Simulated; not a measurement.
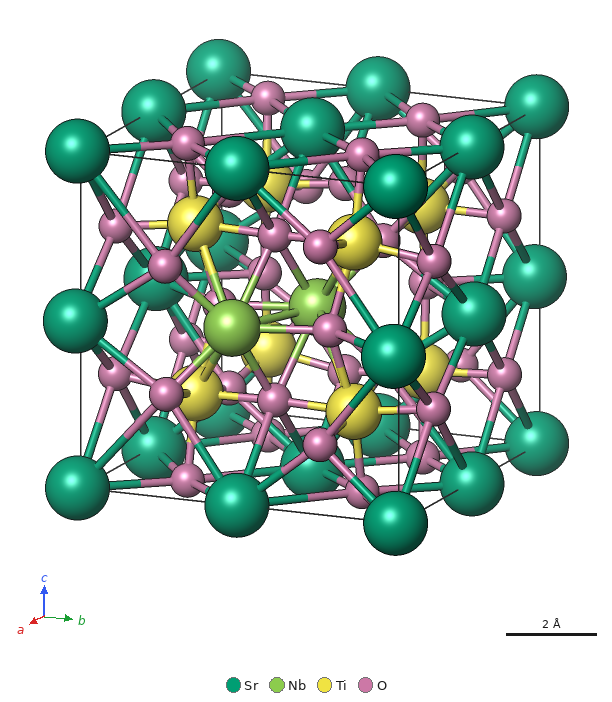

*The structure as given in the input (ball-and-stick view of the cell of the calculation, seen slightly off an axis). An atom can appear more than once, as a periodic image.*

Single-point calculation, with input and output: Sr$_{6}$Nb$_{2}$Ti$_{8}$O$_{24}$ (part 1 of 2)

System: Sr$_{6}$Nb$_{2}$Ti$_{8}$O$_{24}$ (defect cell, 40 atoms in the cell).
Method: DFT, HSE06, PAW, plane waves (unnamed code).

### Input
```yaml
crystal:
  lattice:
    - [7.782821, 0.000000, 0.000000]
    - [0.000000, 7.782821, 0.000000]
    - [0.000000, 0.000000, 7.782821]
  atoms:
    - { symbol: Sr, position: [0.011047, 0.995304, 0.002439] }
    - { symbol: Sr, position: [0.012527, 0.989083, 0.497706] }
    - { symbol: Sr, position: [0.005600, 0.493904, 0.002153] }
    - { symbol: Sr, position: [0.488371, 0.003440, 0.996615] }
    - { symbol: Sr, position: [0.487094, 0.009624, 0.501412] }
    - { symbol: Sr, position: [0.493847, 0.504797, 0.996976] }
    - { symbol: Nb, position: [0.902572, 0.433314, 0.497955] }
    - { symbol: Nb, position: [0.596628, 0.565719, 0.501123] }
    - { symbol: Ti, position: [0.258287, 0.261523, 0.264144] }
    - { symbol: Ti, position: [0.254541, 0.254103, 0.752196] }
    - { symbol: Ti, position: [0.244922, 0.744344, 0.246776] }
    - { symbol: Ti, position: [0.241199, 0.736908, 0.734915] }
    - { symbol: Ti, position: [0.739622, 0.245564, 0.246609] }
    - { symbol: Ti, position: [0.741045, 0.246628, 0.749910] }
    - { symbol: Ti, position: [0.758385, 0.752296, 0.249066] }
    - { symbol: Ti, position: [0.759818, 0.753296, 0.752427] }
    - { symbol: O, position: [0.205767, 0.236711, 0.994212] }
    - { symbol: O, position: [0.291672, 0.263823, 0.498649] }
    - { symbol: O, position: [0.293644, 0.762049, 0.004884] }
    - { symbol: O, position: [0.207722, 0.734771, 0.500401] }
    - { symbol: O, position: [0.784383, 0.240183, 0.997377] }
    - { symbol: O, position: [0.675394, 0.293924, 0.498125] }
    - { symbol: O, position: [0.715016, 0.758768, 0.001690] }
    - { symbol: O, position: [0.823923, 0.705013, 0.500868] }
    - { symbol: O, position: [0.996288, 0.268109, 0.305401] }
    - { symbol: O, position: [0.993793, 0.262996, 0.684651] }
    - { symbol: O, position: [0.004720, 0.754912, 0.209035] }
    - { symbol: O, position: [0.003719, 0.755457, 0.796009] }
    - { symbol: O, position: [0.495737, 0.243200, 0.202963] }
    - { symbol: O, position: [0.494720, 0.243799, 0.790040] }
    - { symbol: O, position: [0.505628, 0.736227, 0.314502] }
    - { symbol: O, position: [0.503155, 0.731032, 0.693574] }
    - { symbol: O, position: [0.249775, 0.000197, 0.264036] }
    - { symbol: O, position: [0.249583, 0.998687, 0.735048] }
    - { symbol: O, position: [0.252057, 0.499260, 0.221101] }
    - { symbol: O, position: [0.247565, 0.499433, 0.778026] }
    - { symbol: O, position: [0.753601, 0.000285, 0.281208] }
    - { symbol: O, position: [0.746095, 0.998667, 0.717881] }
    - { symbol: O, position: [0.750475, 0.499278, 0.254581] }
    - { symbol: O, position: [0.748810, 0.499659, 0.744474] }
  symmetry: { detect: false }
kpoints:
  mp_grid: { grid: [1, 1, 1], shift: [0.25, 0.25, 0.25] }
hamiltonian:
  xc: hse06
scf:
  occupations: { method: fermi_dirac, width: 0.01 }
output:
  forces: true
  eigenvalues: true
  populations: true
  eigenstates: { kpoints: [[0.25, 0.25, 0.25]], e_range: [-6.0, 6.0], localisation: true }
  write_density: true
  write_potential: true
  elf: true
  volumetric_format: npy
```

Run on 1 × NVIDIA H100 80GB HBM3, 4 threads of AMD EPYC, 45 GiB of memory available, shared host.

Command:
```bash
dft run in.yaml --threads 4 --pin off --max-ram 42750MiB --runs-dir r --events-out ev --progress --plain --backend cuda --devices 0, --max-vram 37GiB
```

### Output
```
Pseudopotentials: kind: paw
Functional definition: HSE06
  parameter a = 0.25
  parameter omega = 0.11/bohr
  exchange = pbe_x - a*pbe_x_sr(omega) + a*exact_x_sr(omega)
  correlation = pbe_c
Crystal: 40 atoms, lattice volume = 471.423 Å³
Basis set: ecut = 420 eV, 9171 PW (Γ), exchange–correlation on 108×108×108 points (8 copies of the dense FFT grid, shifted against one another)
Bands: 203, of which v1, the nominal top of the filled ones, is band 163 counted from 1 (162 counted from 0)
Symmetry: 1 space group operations
k-points: 1
Non-local potential: Sr, projectors of the file, l = 0: 3, l = 1: 2, l = 2: 2
Non-local potential: Nb, projectors of the file, l = 0: 3, l = 1: 2, l = 2: 2, l = 3: 1
Non-local potential: Ti, projectors of the file, l = 0: 3, l = 1: 2, l = 2: 3, l = 3: 1
Non-local potential: O, projectors of the file, l = 0: 2, l = 1: 2, l = 2: 1
PAW form: soft (Blöchl's): semilocal exchange-correlation on the pseudo side does not see the compensation charge
PAW frozen core: Sr, regenerated for the run's functional, and the local potential with it (the file was generated under x = pbe(κ = 0.804, μ = 0.2195149727645171), c = pbe(β = 0.06672455060314922))
PAW frozen core: Nb, regenerated for the run's functional, and the local potential with it (the file was generated under x = pbe(κ = 0.804, μ = 0.2195149727645171), c = pbe(β = 0.06672455060314922))
PAW frozen core: Ti, regenerated for the run's functional, and the local potential with it (the file was generated under x = pbe(κ = 0.804, μ = 0.2195149727645171), c = pbe(β = 0.06672455060314922))
PAW frozen core: O, regenerated for the run's functional, and the local potential with it (the file was generated under x = pbe(κ = 0.804, μ = 0.2195149727645171), c = pbe(β = 0.06672455060314922))
PAW one-centre angular grid: Sr, 110 points (default); XC on 64 Gauss nodes
PAW one-centre angular grid: Nb, 590 points (default); XC on 64 Gauss nodes
PAW one-centre angular grid: Ti, 590 points (default); XC on 64 Gauss nodes
PAW one-centre angular grid: O, 110 points (default); XC on 96 Gauss nodes
Initial density: superposition of atomic densities (neutral atoms: chi_scale 0, normalization atom), corrected by the library's trained network
Initial wavefunctions: pseudopotential atomic-orbital guess
Functional: x = pbe(κ = 0.804, μ = 0.2195149727645171), c = pbe(β = 0.06672455060314922), warm-up for x = pbe(κ = 0.804, μ = 0.2195149727645171) + 0.25 (exact − pbe) at short range (hse, ω = 0.20786987370883472 Å⁻¹), c = pbe(β = 0.06672455060314922); HSE06 as pw.x's `hse` composes it (authors' and Libxc's form: `xc: wpbeh`)
SCF iter   1: F=—  HF=-64043.493002 eV  |F-HF|=—  |Δ(HF+E_count)|=         —  Δρ=8.06e-3  dr2=5.25e-1  ethr=1.77e-3  ⟨swp⟩=6.0  Hψ=897  notcnv=0
preconditioner: auto → none  [insulator: Δε(μ)=0.591 eV  Ē_g=11.494 eV  σ=0.010 eV  W_gap=1.00  n_scr=146 (ndim 8)  ℏωp=26.2 eV  f_vac=0.005  D(μ)=0.00/eV (n_scr^D=0)]
iter 2 solved again at ethr=1.48e-5 eV; its pass at ethr=1.61e-4 eV (dr2=4.83e-2 eV) is discarded
SCF iter   2: F=—  HF=-64043.421656 eV  |F-HF|=—  |Δ(HF+E_count)|=   7.13e-2  Δρ=3.54e-3  dr2=4.78e-2  ethr=1.48e-5  ⟨swp⟩=4.0  Hψ=918  notcnv=0
SCF iter   3: F=—  HF=-64043.418412 eV  |F-HF|=—  |Δ(HF+E_count)|=   3.24e-3  Δρ=1.04e-3  dr2=3.92e-3  ethr=1.47e-5  ⟨swp⟩=8.0  Hψ=486  notcnv=0
SCF iter   4: F=—  HF=-64043.418824 eV  |F-HF|=—  |Δ(HF+E_count)|=   4.12e-4  Δρ=3.14e-4  dr2=2.87e-4  ethr=1.20e-6  ⟨swp⟩=8.0  Hψ=582  notcnv=0
SCF iter   5: F=—  HF=-64043.418851 eV  |F-HF|=—  |Δ(HF+E_count)|=   2.70e-5  Δρ=1.01e-4  dr2=3.74e-5  ethr=8.79e-8  ⟨swp⟩=3.0  Hψ=446  notcnv=0
SCF iter   6: F=-64043.418856 eV  HF=-64043.418858 eV  |F-HF|=1.29e-6  |Δ(HF+E_count)|=   6.69e-6  Δρ=2.63e-5  dr2=2.82e-6  ethr=1.15e-8  ⟨swp⟩=3.0  Hψ=445  notcnv=0
SCF 1 stopped early in 6 iterations: F = -64043.418856 eV  dr2 = 2.82e-6
  greatest PAW one-centre occupation: 0.999 electrons in one spin orbital (limit 2), on the Ti atom at site 9 (counted from 0), in its partial waves of l = 0
Initial density: handed on by an earlier stage of this run
Initial wavefunctions: those handed on with the density
Functional: x = pbe(κ = 0.804, μ = 0.2195149727645171) + 0.25 (exact − pbe) at short range (hse, ω = 0.20786987370883472 Å⁻¹), c = pbe(β = 0.06672455060314922); HSE06 as pw.x's `hse` composes it (authors' and Libxc's form: `xc: wpbeh`)
Exchange kernel: α = 0.2500, screened, ω = 0.2079 Å⁻¹, Wigner–Seitz truncation, v(0) = 760.8953 eV·Å³, q-mesh 1×1×1, nearest image of the exchange supercell L = 7.78 Å, pair-density grid 40×40×40, without the augmentation charges, whose exchange is taken in its separable form (sized by the pseudopotential files, 54×54×54 at the most)
Frozen-core exchange: fock
SCF iter   1: F=—  HF=-64056.802632 eV  |F-HF|=—  |Δ(HF+E_count)|=         —  Δρ=2.87e-2  dr2=5.89e0  ethr=8.65e-9  ⟨swp⟩=20.0  Hψ=1482  notcnv=1
preconditioner: auto → none  [insulator: Δε(μ)=1.516 eV  Ē_g=14.298 eV  σ=0.010 eV  W_gap=1.00  n_scr=146 (ndim 8)  ℏωp=26.2 eV  f_vac=0.006  D(μ)=0.00/eV (n_scr^D=0)]
SCF iter   2: F=—  HF=-64057.290728 eV  |F-HF|=—  |Δ(HF+E_count)|=   4.88e-1  Δρ=3.99e-2  dr2=1.27e1  ethr=8.65e-9  ⟨swp⟩=10.0  Hψ=1433  notcnv=0
SCF iter   3: F=—  HF=-64055.471560 eV  |F-HF|=—  |Δ(HF+E_count)|=    1.82e0  Δρ=9.13e-3  dr2=2.66e-1  ethr=8.65e-9  ⟨swp⟩=9.0  Hψ=1253  notcnv=0
SCF iter   4: F=—  HF=-64055.657981 eV  |F-HF|=—  |Δ(HF+E_count)|=   1.86e-1  Δρ=5.20e-3  dr2=1.02e-1  ethr=8.65e-9  ⟨swp⟩=6.0  Hψ=1080  notcnv=0
SCF iter   5: F=—  HF=-64055.631389 eV  |F-HF|=—  |Δ(HF+E_count)|=   2.66e-2  Δρ=2.79e-3  dr2=2.05e-2  ethr=8.65e-9  ⟨swp⟩=9.0  Hψ=990  notcnv=0
SCF iter   6: F=—  HF=-64055.651063 eV  |F-HF|=—  |Δ(HF+E_count)|=   1.97e-2  Δρ=1.88e-3  dr2=2.52e-2  ethr=8.65e-9  ⟨swp⟩=6.0  Hψ=956  notcnv=0
SCF iter   7: F=—  HF=-64055.649867 eV  |F-HF|=—  |Δ(HF+E_count)|=   1.20e-3  Δρ=1.56e-3  dr2=2.57e-2  ethr=8.65e-9  ⟨swp⟩=6.0  Hψ=925  notcnv=0
SCF iter   8: F=—  HF=-64055.646302 eV  |F-HF|=—  |Δ(HF+E_count)|=   3.56e-3  Δρ=3.67e-4  dr2=7.39e-4  ethr=8.65e-9  ⟨swp⟩=6.0  Hψ=878  notcnv=0
SCF iter   9: F=—  HF=-64055.647393 eV  |F-HF|=—  |Δ(HF+E_count)|=   1.09e-3  Δρ=4.75e-4  dr2=1.90e-3  ethr=8.65e-9  ⟨swp⟩=5.0  Hψ=741  notcnv=0
SCF iter  10: F=—  HF=-64055.647289 eV  |F-HF|=—  |Δ(HF+E_count)|=   1.03e-4  Δρ=3.18e-4  dr2=7.65e-4  ethr=8.65e-9  ⟨swp⟩=5.0  Hψ=588  notcnv=0
SCF iter  11: F=—  HF=-64055.647191 eV  |F-HF|=—  |Δ(HF+E_count)|=   9.84e-5  Δρ=1.50e-4  dr2=1.80e-4  ethr=8.65e-9  ⟨swp⟩=5.0  Hψ=578  notcnv=0
SCF iter  12: F=-64055.647173 eV  HF=-64055.647184 eV  |F-HF|=1.14e-5  |Δ(HF+E_count)|=   6.76e-6  Δρ=6.20e-5  dr2=3.30e-5  ethr=8.65e-9  ⟨swp⟩=5.0  Hψ=472  notcnv=0
SCF 2 stopped early in 12 iterations: F = -64055.647173 eV  dr2 = 3.30e-5
  Residual-converged pass: ⟨swp⟩=4.0  Hψ=595  notcnv=0  max |occ|·‖R‖ = 5.0e-6 eV (tolerance 6.7e-6 eV)  dr2=3.31e-5  dr2_onsite=1.42e-6  max |Δocc| = 0.0e0
  greatest PAW one-centre occupation: 1.000 electrons in one spin orbital (limit 2), on the Ti atom at site 9 (counted from 0), in its partial waves of l = 0
hybrid outer 1: dexx = +2.773e-1 eV, tail = 3.77e-4 eV
SCF iter   1: F=—  HF=-64055.641873 eV  |F-HF|=—  |Δ(HF+E_count)|=         —  Δρ=1.00e-4  dr2=7.93e-5  ethr=5.78e-7  ⟨swp⟩=7.0  Hψ=482  notcnv=0
preconditioner: auto → none  [insulator: Δε(μ)=1.283 eV  Ē_g=13.692 eV  σ=0.010 eV  W_gap=1.00  n_scr=146 (ndim 8)  ℏωp=26.2 eV  f_vac=0.008  D(μ)=0.00/eV (n_scr^D=0)]
SCF iter   2: F=—  HF=-64055.641903 eV  |F-HF|=—  |Δ(HF+E_count)|=   2.93e-5  Δρ=1.38e-4  dr2=2.43e-4  ethr=2.27e-8  ⟨swp⟩=5.0  Hψ=484  notcnv=0
SCF iter   3: F=—  HF=-64055.641876 eV  |F-HF|=—  |Δ(HF+E_count)|=   2.63e-5  Δρ=4.19e-5  dr2=1.39e-5  ethr=2.27e-8  ⟨swp⟩=5.0  Hψ=426  notcnv=0
SCF iter   4: F=—  HF=-64055.641875 eV  |F-HF|=—  |Δ(HF+E_count)|=   1.36e-6  Δρ=2.48e-5  dr2=3.36e-6  ethr=3.91e-9  ⟨swp⟩=6.0  Hψ=396  notcnv=0
SCF iter   5: F=—  HF=-64055.641875 eV  |F-HF|=—  |Δ(HF+E_count)|=   1.92e-7  Δρ=1.52e-5  dr2=1.40e-6  ethr=9.65e-10  ⟨swp⟩=7.0  Hψ=436  notcnv=0
SCF iter   6: F=—  HF=-64055.641874 eV  |F-HF|=—  |Δ(HF+E_count)|=   2.64e-7  Δρ=7.00e-6  dr2=1.29e-7  ethr=3.99e-10  ⟨swp⟩=6.0  Hψ=438  notcnv=0
SCF iter   7: F=—  HF=-64055.641874 eV  |F-HF|=—  |Δ(HF+E_count)|=   5.97e-9  Δρ=3.51e-6  dr2=1.48e-7  ethr=3.83e-11  ⟨swp⟩=8.0  Hψ=504  notcnv=0
SCF iter   8: F=-64055.641874 eV  HF=-64055.641874 eV  |F-HF|=6.71e-9  |Δ(HF+E_count)|=   1.89e-8  Δρ=1.49e-6  dr2=8.94e-9  ethr=3.83e-11  ⟨swp⟩=7.0  Hψ=402  notcnv=0  defer=2
SCF 3 converged in 8 iterations: F = -64055.641874 eV  dr2 = 8.94e-9
  Residual-converged pass: ⟨swp⟩=3.0  Hψ=468  notcnv=0  max |occ|·‖R‖ = 1.5e-6 eV (tolerance 2.0e-6 eV)  dr2=9.01e-9  dr2_onsite=7.52e-10  max |Δocc| = 0.0e0
```
